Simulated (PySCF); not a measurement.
## Geometry relaxation of C3H2F4 (part 2 of 2)

C3H2F4; HF/6-31G*, RHF (PySCF 2.14.0). The geometry comes from this level: PBE0-D4/def2-TZVP symmetrised.

Geometry of the input (Å):
```
F  0.6433  -2.2895  1.5990
C  0.6056  -1.3875  0.6285
C  -0.1923  -0.3395  0.6914
C  -0.2360  0.6722  -0.3950
F  -1.4663  0.7695  -0.9195
F  0.0838  1.8913  0.0627
F  0.6040  0.3902  -1.3985
H  1.2834  -1.6108  -0.1865
H  -0.8483  -0.1723  1.5360
```

Figures and captions count atoms from 1; PySCF's output counts them from 0.

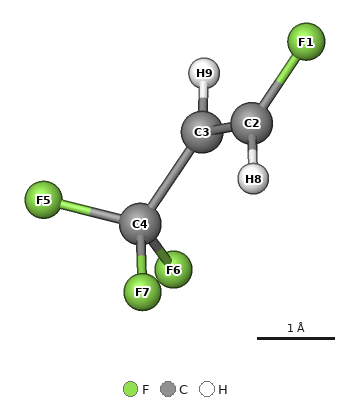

*The geometry at step 4 of the log (ball-and-stick view, seen at an oblique angle; atoms are numbered from 1 in the order of the input).*

```
Step    8 : Displace = 5.705e-04/1.148e-03 (rms/max) Trust = 6.022e-03 (+) Grad = 4.546e-05/6.492e-05 (rms/max) E (change) = -512.4998495200 (-3.110e-07) Quality = 0.691
Hessian Eigenvalues: 2.29998e-02 2.30001e-02 2.52794e-02 ... 5.79605e-01 6.43309e-01 7.26990e-01
Converged! =D

converged: True
F           0.63973745       -2.27898257        1.59271300
C           0.60396355       -1.38287531        0.62584222
C          -0.18889369       -0.34166631        0.68839701
C          -0.23755306        0.67539875       -0.39627737
F          -1.45224795        0.77009253       -0.91356997
F           0.07902291        1.87814373        0.05673656
F           0.59464266        0.39373794       -1.38794998
H           1.27621308       -1.61052339       -0.17537036
H          -0.83765758       -0.17972996        1.52759008
converged SCF energy = -512.499849520014
E = -512.4998495200 Eh
Mode                                 0                   1                   2
Irrep
Freq [cm^-1]                       94.5852            211.8214            216.2546
Reduced mass [au]                   3.5949             10.0964              3.5501
Force const [Dyne/A]                0.0189              0.2669              0.0978
Char temp [K]                     136.0871            304.7639            311.1422
Normal mode                   x     y     z       x     y     z       x     y     z
       0   F                 0.04  0.03  0.02    0.06 -0.01 -0.09    0.08  0.06  0.05
       1   C                 0.06  0.05  0.04   -0.04  0.06 -0.01   -0.11 -0.08 -0.07
       2   C                -0.10 -0.07 -0.07   -0.07  0.04  0.07   -0.02 -0.01 -0.01
       3   C                -0.03 -0.02 -0.02   -0.03  0.00  0.04   -0.02 -0.01 -0.01
       4   F                -0.01  0.09 -0.02    0.01  0.03 -0.04    0.01  0.05 -0.06
       5   F                 0.05 -0.06  0.05    0.01  0.02 -0.04   -0.00 -0.04  0.07
       6   F                -0.03 -0.02 -0.02    0.02 -0.11  0.10    0.01  0.00  0.00
       7   H                 0.23  0.16  0.14   -0.07  0.15 -0.06   -0.30 -0.21 -0.19
       8   H                -0.26 -0.19 -0.16   -0.07  0.02  0.08    0.18  0.13  0.12
Mode                                 3                   4                   5
Irrep
Freq [cm^-1]                      420.3861            449.0044            461.7392
Reduced mass [au]                  15.0070              7.4394              9.2276
Force const [Dyne/A]                1.5626              0.8837              1.1591
Char temp [K]                     604.8420            646.0174            664.3398
Normal mode                   x     y     z       x     y     z       x     y     z
       0   F                 0.06 -0.13  0.05   -0.04  0.05  0.02   -0.03 -0.02 -0.02
       1   C                -0.00 -0.07  0.08    0.09 -0.05 -0.08    0.06  0.05  0.04
       2   C                 0.01 -0.03  0.02    0.08 -0.05 -0.07    0.09  0.07  0.06
       3   C                -0.01  0.02 -0.01   -0.01  0.01  0.01   -0.00 -0.00 -0.00
       4   F                 0.00  0.09 -0.04   -0.01  0.08  0.02    0.04  0.03 -0.09
       5   F                -0.04  0.06 -0.07   -0.07  0.03 -0.02   -0.04 -0.02  0.09
       6   F                -0.01  0.03 -0.01    0.02 -0.09  0.06   -0.08 -0.06 -0.05
       7   H                -0.00 -0.06  0.07    0.12 -0.14 -0.03    0.04  0.03  0.03
       8   H                -0.00 -0.01  0.01    0.12 -0.16 -0.01    0.15  0.11  0.10
Mode                                 6                   7                   8
Irrep
Freq [cm^-1]                      608.0460            634.2978            759.7812
Reduced mass [au]                   9.2530              8.7268             10.6152
Force const [Dyne/A]                2.0156              2.0687              3.6104
Char temp [K]                     874.8428            912.6133           1093.1560
Normal mode                   x     y     z       x     y     z       x     y     z
       0   F                -0.02  0.01  0.02   -0.02 -0.01 -0.01    0.02 -0.05  0.02
       1   C                 0.05 -0.04 -0.04    0.05  0.03  0.03   -0.01 -0.00  0.02
       2   C                 0.03 -0.04  0.01    0.06  0.04  0.04    0.02  0.05 -0.09
       3   C                -0.06  0.03  0.05   -0.06 -0.04 -0.04   -0.01  0.08 -0.07
       4   F                -0.02 -0.05 -0.10   -0.11  0.05 -0.01   -0.11 -0.04 -0.02
       5   F                 0.10  0.04 -0.02    0.02 -0.11 -0.04    0.05  0.07  0.08
       6   F                -0.09  0.05  0.08    0.07  0.05  0.04    0.04 -0.06  0.00
       7   H                 0.06 -0.08 -0.01   -0.01 -0.01 -0.01    0.00 -0.04  0.04
       8   H                 0.08 -0.17  0.08    0.17  0.13  0.11   -0.01  0.12 -0.13
Mode                                 9                  10                  11
Irrep
Freq [cm^-1]                      970.2177            972.9730           1095.1566
Reduced mass [au]                   5.3451              1.8259              1.1833
Force const [Dyne/A]                2.9644              1.0184              0.8362
Char temp [K]                    1395.9273           1399.8915           1575.6865
Normal mode                   x     y     z       x     y     z       x     y     z
       0   F                 0.02 -0.03  0.01    0.02  0.01  0.01   -0.01 -0.01 -0.01
       1   C                -0.03  0.02  0.02   -0.08 -0.06 -0.05    0.08  0.06  0.05
       2   C                 0.04  0.08 -0.14    0.11  0.08  0.07    0.00  0.00  0.00
       3   C                 0.01  0.00 -0.02    0.00  0.00  0.00   -0.00 -0.00 -0.00
       4   F                 0.07 -0.00  0.02   -0.02  0.01 -0.02    0.00  0.00  0.00
       5   F                -0.01 -0.06 -0.03   -0.00 -0.03 -0.00    0.00  0.00  0.00
       6   F                -0.08  0.02  0.10    0.00  0.00  0.00   -0.00 -0.00 -0.00
       7   H                -0.01 -0.03  0.05    0.12  0.09  0.08   -0.58 -0.42 -0.37
       8   H                -0.04  0.26 -0.24   -0.50 -0.36 -0.32   -0.30 -0.22 -0.19
Mode                                12                  13                  14
Irrep
Freq [cm^-1]                     1245.2986           1330.9296           1358.0002
Reduced mass [au]                   4.8481              2.3223             12.7261
Force const [Dyne/A]                4.4296              2.4237             13.8276
Char temp [K]                    1791.7074           1914.9114           1953.8600
Normal mode                   x     y     z       x     y     z       x     y     z
       0   F                 0.00 -0.07  0.08   -0.01 -0.04  0.07    0.00  0.00  0.00
       1   C                 0.02  0.08 -0.12    0.06  0.02 -0.13    0.00  0.00  0.00
       2   C                -0.04  0.06 -0.00   -0.03 -0.00  0.05   -0.02 -0.02 -0.01
       3   C                -0.07  0.10 -0.00    0.07 -0.09 -0.00    0.18  0.13  0.11
       4   F                 0.04 -0.01  0.02   -0.03  0.01 -0.01   -0.07 -0.00 -0.03
       5   F                -0.01 -0.05 -0.01    0.00  0.03  0.01   -0.03 -0.07 -0.03
       6   F                 0.02 -0.01 -0.02   -0.01  0.01  0.01   -0.01 -0.01 -0.01
       7   H                 0.02  0.07 -0.11    0.00  0.21 -0.25   -0.02 -0.02 -0.01
       8   H                 0.10 -0.29  0.18   -0.21  0.45 -0.18    0.03  0.02  0.02
Mode                                15                  16                  17
Irrep
Freq [cm^-1]                     1421.3858           1469.7641           1502.5189
Reduced mass [au]                   3.0619              1.5450              3.2265
Force const [Dyne/A]                3.6447              1.9664              4.2916
Char temp [K]                    2045.0577           2114.6632           2161.7901
Normal mode                   x     y     z       x     y     z       x     y     z
       0   F                -0.00 -0.01  0.01   -0.01 -0.01  0.02   -0.01  0.03 -0.01
       1   C                -0.03  0.04  0.00   -0.04  0.02  0.05    0.03 -0.08  0.03
       2   C                -0.00 -0.00  0.01    0.07 -0.03 -0.09    0.02 -0.08  0.06
       3   C                 0.14 -0.05 -0.16   -0.02 -0.05  0.09   -0.03  0.15 -0.12
       4   F                -0.02  0.00  0.00   -0.01  0.01 -0.01    0.02 -0.01  0.02
       5   F                -0.00  0.02  0.01    0.00  0.02 -0.00   -0.00 -0.03 -0.00
       6   F                -0.04  0.01  0.05    0.01 -0.00 -0.02   -0.01 -0.01  0.02
       7   H                -0.05  0.10 -0.03   -0.27  0.63 -0.30   -0.12  0.37 -0.23
       8   H                 0.17 -0.42  0.22    0.14 -0.18 -0.02   -0.10  0.18 -0.06
Mode                                18                  19                  20
Irrep
Freq [cm^-1]                     1938.4531           3411.5488           3454.6495
Reduced mass [au]                   5.9866              1.0939              1.0985
Force const [Dyne/A]               13.2538              7.5015              7.7243
Char temp [K]                    2789.0025           4908.4591           4970.4715
Normal mode                   x     y     z       x     y     z       x     y     z
       0   F                -0.00  0.01 -0.01   -0.00  0.00 -0.00   -0.00  0.00  0.00
       1   C                 0.10 -0.16  0.03    0.00 -0.00  0.00    0.06 -0.02 -0.06
       2   C                -0.10  0.16 -0.03   -0.05  0.02  0.06   -0.01  0.01  0.00
       3   C                 0.01 -0.03  0.01   -0.00  0.00 -0.00    0.00 -0.00 -0.00
       4   F                -0.00 -0.00  0.00    0.00 -0.00  0.00    0.00 -0.00  0.00
       5   F                -0.00 -0.00  0.00   -0.00 -0.00  0.00   -0.00 -0.00  0.00
       6   F                -0.00  0.00 -0.00    0.00  0.00 -0.00   -0.00  0.00  0.00
       7   H                 0.01  0.14 -0.18    0.04 -0.01 -0.05   -0.60  0.21  0.71
       8   H                 0.00 -0.13  0.15    0.58 -0.14 -0.74    0.03 -0.01 -0.04
temperature 298.1500 [K]
pressure 101325.00 [Pa]
Rotational constants [GHz] 5.49852 1.48093 1.45470
Symmetry number 1
Zero-point energy (ZPE) 0.05474 [Eh]   143712.249 [J/mol]
                           tot       elec      trans        rot        vib
Entropy [J/mol/K]       331.824      0.000    167.819    115.886     48.119
Cv [J/mol/K]             84.426      0.000     12.472     12.472     59.483
Cp [J/mol/K]             92.741      0.000     20.786     12.472     59.483
Internal energy [J/mol]                      3718.434   3718.434 152057.688
Internal energy [Eh]   -512.43910  -512.49985
Enthalpy [J/mol]                             6197.391   3718.434 152057.688
Enthalpy [Eh]          -512.43816
Gibbs free energy [J/mol]                  -43837.809 -30832.892 137710.917
Gibbs free energy [Eh] -512.47584
```

**Trajectory as extended XYZ (Å, eV, eV/Å), 9 frames, from step=0 to step=8**
```
9
Properties=species:S:1:pos:R:3:forces:R:3 step=0 energy=-13945.79940
F     0.6433   -2.2895    1.5990   -0.0158   0.2998  -0.3173
C     0.6056   -1.3875    0.6285   -0.0390   0.1483  -0.1078
C    -0.1923   -0.3395    0.6914    0.1679  -0.4433   0.2404
C    -0.2360    0.6722   -0.3950   -0.1495   0.6628  -0.5340
F    -1.4663    0.7695   -0.9195    0.8734  -0.0282   0.3357
F     0.0838    1.8913    0.0627   -0.2319  -0.8222  -0.3630
F     0.6040    0.3902   -1.3985   -0.5239   0.1814   0.6190
H     1.2834   -1.6108   -0.1865   -0.3116   0.0618   0.4215
H    -0.8483   -0.1723    1.5360    0.2304  -0.0605  -0.2946
9
Properties=species:S:1:pos:R:3:forces:R:3 step=1 energy=-13945.82880
F     0.6301   -2.2700    1.5977    0.0826  -0.1130  -0.0016
C     0.6070   -1.3840    0.6222   -0.0760  -0.0194   0.1426
C    -0.1850   -0.3446    0.6857   -0.0390   0.1054  -0.0580
C    -0.2373    0.6726   -0.3933   -0.0554   0.2385  -0.1914
F    -1.4519    0.7717   -0.9113   -0.0464  -0.0697   0.0396
F     0.0762    1.8776    0.0570    0.0292  -0.0142   0.0876
F     0.5908    0.4007   -1.3898    0.0761  -0.0920  -0.0139
H     1.2799   -1.6169   -0.1741    0.0559  -0.0277  -0.0566
H    -0.8326   -0.1836    1.5241   -0.0271  -0.0080   0.0519
9
Properties=species:S:1:pos:R:3:forces:R:3 step=2 energy=-13945.82224
F     0.6647   -2.2990    1.5761   -0.2260   0.1939   0.1355
C     0.5946   -1.3784    0.6355    0.2909  -0.1540  -0.2837
C    -0.1955   -0.3362    0.6927   -0.0700  -0.1472   0.2788
C    -0.2363    0.6741   -0.3966    0.0143  -0.0745   0.0616
F    -1.4475    0.7686   -0.9182   -0.0688   0.0209  -0.0407
F     0.0829    1.8761    0.0516    0.0139   0.0811   0.0118
F     0.5987    0.3810   -1.3798    0.0508   0.0203  -0.1035
H     1.2608   -1.5929   -0.1713    0.0549   0.0213  -0.1110
H    -0.8452   -0.1696    1.5281   -0.0600   0.0381   0.0511
9
Properties=species:S:1:pos:R:3:forces:R:3 step=3 energy=-13945.83040
F     0.6469   -2.2848    1.5880   -0.0673   0.0607   0.0368
C     0.6013   -1.3816    0.6285    0.0799  -0.0581  -0.0594
C    -0.1903   -0.3402    0.6891   -0.0245  -0.0581   0.1054
C    -0.2369    0.6738   -0.3954   -0.0185   0.0678  -0.0518
F    -1.4506    0.7701   -0.9145   -0.0254  -0.0174   0.0002
F     0.0794    1.8774    0.0550    0.0146   0.0117   0.0255
F     0.5952    0.3908   -1.3855    0.0343  -0.0167  -0.0344
H     1.2714   -1.6057   -0.1735    0.0367  -0.0001  -0.0578
H    -0.8393   -0.1763    1.5264   -0.0299   0.0102   0.0356
9
Properties=species:S:1:pos:R:3:forces:R:3 step=4 energy=-13945.83081
F     0.6391   -2.2769    1.5912    0.0216  -0.0210  -0.0098
C     0.6041   -1.3812    0.6238   -0.0463   0.0341   0.0337
C    -0.1904   -0.3405    0.6896    0.0531  -0.0341  -0.0452
C    -0.2372    0.6753   -0.3968   -0.0167  -0.0578   0.0922
F    -1.4530    0.7675   -0.9132    0.0554   0.0405  -0.0193
F     0.0807    1.8774    0.0586   -0.0199  -0.0132  -0.0667
F     0.5969    0.3888   -1.3859   -0.0406   0.0538   0.0021
H     1.2764   -1.6080   -0.1786   -0.0241   0.0042   0.0332
H    -0.8393   -0.1788    1.5293    0.0175  -0.0065  -0.0203
9
Properties=species:S:1:pos:R:3:forces:R:3 step=5 energy=-13945.83108
F     0.6364   -2.2783    1.5972    0.0068  -0.0001  -0.0106
C     0.6054   -1.3858    0.6268   -0.0064   0.0378  -0.0329
C    -0.1859   -0.3429    0.6852   -0.0245   0.0172   0.0188
C    -0.2383    0.6774   -0.3973    0.0215  -0.0171  -0.0147
F    -1.4543    0.7715   -0.9123    0.0113  -0.0064   0.0150
F     0.0772    1.8797    0.0581   -0.0055  -0.0182   0.0045
F     0.5923    0.4003   -1.3917    0.0007  -0.0125   0.0130
H     1.2792   -1.6173   -0.1725   -0.0075   0.0008   0.0109
H    -0.8348   -0.1809    1.5246    0.0036  -0.0015  -0.0039
9
Properties=species:S:1:pos:R:3:forces:R:3 step=6 energy=-13945.83113
F     0.6427   -2.2803    1.5895   -0.0096   0.0055   0.0087
C     0.6027   -1.3811    0.6258    0.0232  -0.0453   0.0156
C    -0.1909   -0.3413    0.6911    0.0010   0.0132  -0.0164
C    -0.2369    0.6735   -0.3951   -0.0240   0.0588  -0.0300
F    -1.4499    0.7702   -0.9152   -0.0357  -0.0217   0.0032
F     0.0799    1.8772    0.0542    0.0158   0.0152   0.0356
F     0.5955    0.3906   -1.3857    0.0248  -0.0283  -0.0065
H     1.2735   -1.6057   -0.1767    0.0099  -0.0015  -0.0140
H    -0.8395   -0.1794    1.5301   -0.0054   0.0040   0.0038
9
Properties=species:S:1:pos:R:3:forces:R:3 step=7 energy=-13945.83135
F     0.6399   -2.2788    1.5923   -0.0004  -0.0010   0.0018
C     0.6039   -1.3825    0.6256   -0.0014   0.0006   0.0014
C    -0.1890   -0.3414    0.6883    0.0006  -0.0052   0.0050
C    -0.2376    0.6754   -0.3962    0.0006  -0.0088   0.0091
F    -1.4524    0.7696   -0.9134    0.0050   0.0063  -0.0037
F     0.0792    1.8779    0.0571   -0.0024   0.0009  -0.0085
F     0.5949    0.3928   -1.3873   -0.0024   0.0084  -0.0057
H     1.2760   -1.6100   -0.1755    0.0019  -0.0005  -0.0024
H    -0.8377   -0.1793    1.5273   -0.0014  -0.0006   0.0029
9
Properties=species:S:1:pos:R:3:forces:R:3 step=8 energy=-13945.83136
F     0.6397   -2.2790    1.5927    0.0007   0.0001  -0.0013
C     0.6040   -1.3829    0.6258   -0.0012   0.0025  -0.0008
C    -0.1889   -0.3417    0.6884    0.0013   0.0003  -0.0024
C    -0.2376    0.6754   -0.3963   -0.0006   0.0012  -0.0004
F    -1.4522    0.7701   -0.9136    0.0005  -0.0014   0.0009
F     0.0790    1.8781    0.0567    0.0004  -0.0014   0.0009
F     0.5946    0.3937   -1.3880   -0.0006  -0.0017   0.0028
H     1.2762   -1.6105   -0.1754   -0.0017   0.0005   0.0021
H    -0.8377   -0.1797    1.5276    0.0012   0.0000  -0.0018
```

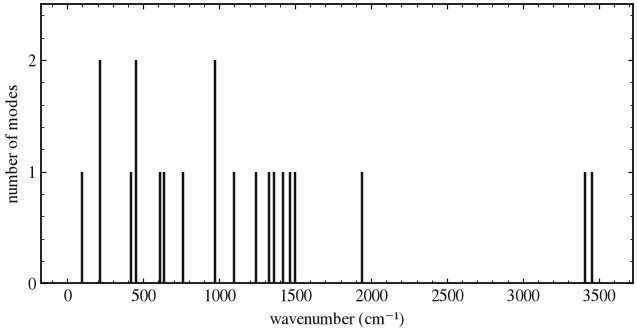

*Harmonic vibrational wavenumbers from the force constants; neighbouring modes closer than 15 cm⁻¹ are counted in one stick.*

21 modes from 95 to 3455 cm⁻¹, none imaginary.

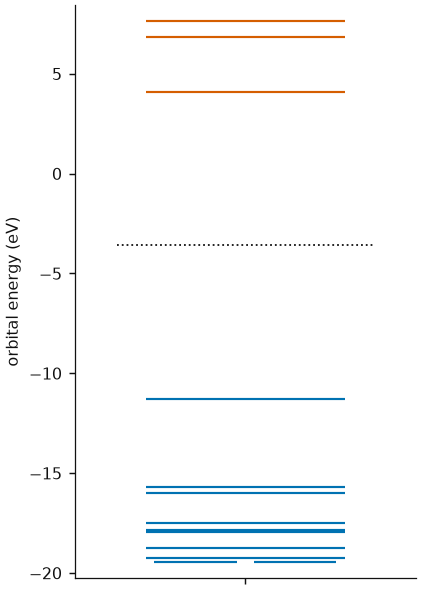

*Orbital energies near the frontier; the dotted line parts filled from empty levels, and levels within 0.02 eV of each other stand side by side.*

Highest filled −11.27 eV, lowest empty 4.10 eV, 15.37 eV apart.

**Summary**

```csv
quantity,value
outcome,converged
total energy,−512.499850 hartree
basis functions,102
HOMO,−11.27 eV
LUMO,4.10 eV
zero-point energy,0.054737 hartree
dipole moment,1.13 D
"wavenumbers, lowest and highest",95 and 3455 cm⁻¹
wall time,3.5 min
peak memory,0.25 GiB
```

Hardware: one thread of Arm Neoverse V1. The host was shared with other jobs.
